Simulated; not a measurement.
# Work function of Pt(100)-p(2x2)-S, hollow site

A slab of Pt(100)-p(2x2)-S, hollow site between vacuum on both sides (PBE-D3(BJ), 12 × 12 k-points in the plane). The curve is the electrostatic potential energy of an electron, averaged over planes parallel to the surface; zero is the Fermi level.

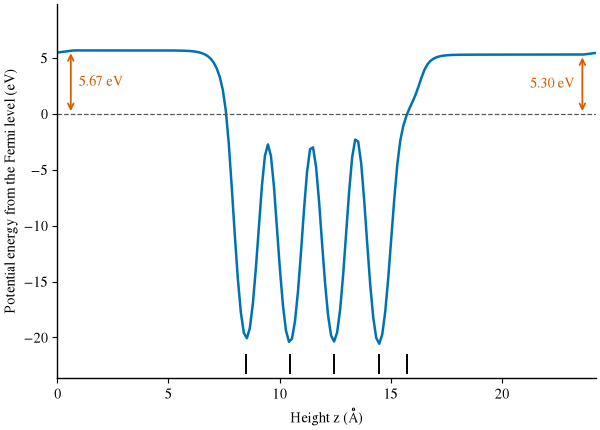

Away from the slab the potential is flat, and its height above the Fermi level is the work function: 5.30 eV on the upper face and 5.67 eV on the lower one. The difference of 0.37 eV is the step that the slab's dipole makes between its two sides. The kink at the cell's edge is the counter-step of the dipole correction. The ticks at the foot mark the five atomic layers, 7.2 Å from the first to the last. Near the atoms the curve depends on how their cores are smoothed; only its flat parts count here. With so few layers the work function can still change by about a tenth of an eV as the slab grows.

Unless a measurement is named, the values are calculated.

The run (SCF and DOS, PBE-D3(BJ), Pt16S, 17 atoms, k-mesh 12×12×1, cutoff 420 eV) took 96 s on 8 threads of Arm Neoverse V2, shared host.
